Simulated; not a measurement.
# Is the response still linear at 0.5 V/Å? 1T-GeI2 monolayer

The dipole of a slab grows in proportion to a weak field along its normal. Does the weak-field slope carry to a strong field?

Set-up. Plane waves with PAW datasets (the program's set soft_1), PBE-D4; atoms held at their relaxed places, 18 Å of vacuum, dipole correction, cell area 15.34 Å², 12×12 k-points, smearing 0.05 eV. Without field the slab has a gap of 2.15 eV.

```
  run  field (V/Å)  dipole (e·Å)
run 1        −0.10      −0.04831
run 2         0.00       0.00000
run 3         0.10       0.04831
run 4         0.50             ?
```

Q: Estimate the withheld value from the rows shown.

A least-squares line through the 3 rows shown has slope 0.483100 and intercept 0.000000; no row lies more than 0.00001 e·Å off it. A perfect conductor with that slope would be 180.95 × 0.48310 / 15.34 = 5.70 Å thick. At 0.50 it gives 0.483100 × 0.50 + 0.000000 = 0.24155 e·Å, beyond the rows fitted. Rounding and scatter of the rows alone allow about ±0.00002 e·Å there.

The run itself gives 0.24182 e·Å: a miss of +0.00027 e·Å. That is under 1 % of the induced dipole, so the response is still linear.

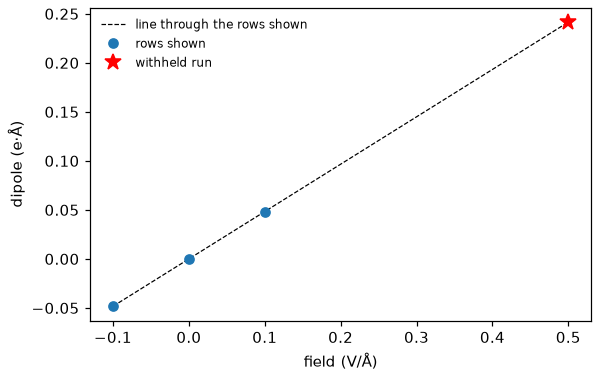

The fit and the withheld run.

Caveats: Ions are held, so this is the electronic response. Of the series that stay linear within 1 %, this collection keeps about one in seven, and it keeps all that bend. Spin-orbit coupling is left out, which changes the bands of elements this heavy.

Wall times in the study that this comes from, which may hold more runs than are used here (GeI2, 3 atoms, k-mesh 12×12×1, cutoff 420 eV), all on 4 threads of Arm Neoverse V2, shared host:

| run | level | runs | wall time |
| --- | --- | --- | --- |
| cell relaxation | PBE-D4 | 1 | 36 s |
| SCF, bands and DOS | PBE-D4 | 2 | 11 s each |
| SCF and bands | PBE-D4 | 3 | 8.5 to 8.6 s each |
| SCF and bands | PBE, spin-orbit | 2 | 44 to 54 s each |

[Logs are printed without paths, hosts, clocks, repeated set-up lines and the standing remarks that a program may print on its own settings, such as how far it seeks lower states.]
